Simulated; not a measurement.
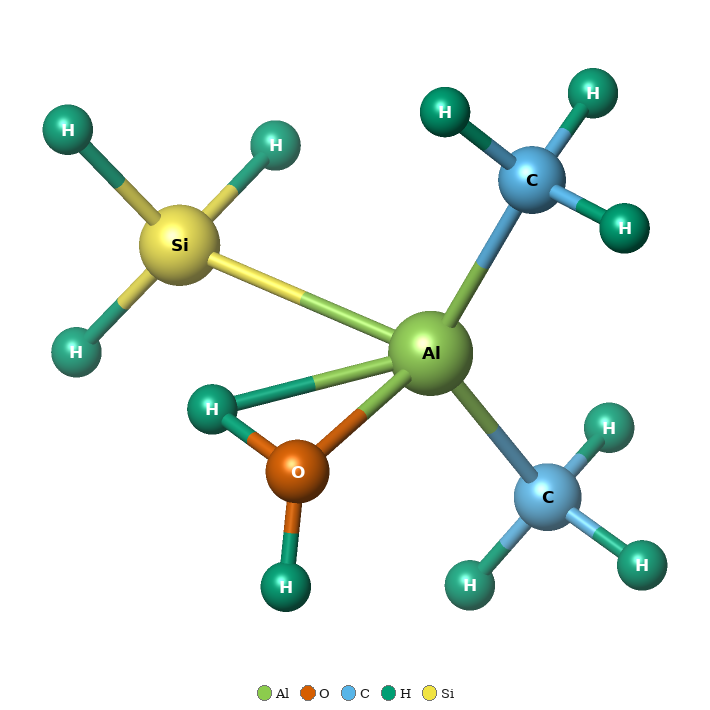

Figure made from data computed with an electronic-structure code.

Rendered structure (ball-and-stick style).

Geometry: start.

### Which formula does it have?

C₂H₁₁AlOSi, 16 atoms: 2 carbon, 11 hydrogen, 1 aluminium, 1 oxygen and 1 silicon.

### Count the bonded pairs by element.

6 C–H, 3 Si–H, 2 C–Al, 2 O–H, 1 Al–O, 1 Al–H, 1 Al–Si. Sticks follow a distance rule.

Time and hardware: the PBE0-D4/def2-SVP run behind this (16 atoms in its input) took 74 s of wall time on 8 threads of Arm Neoverse V2. The host was shared, and the program was a development build.
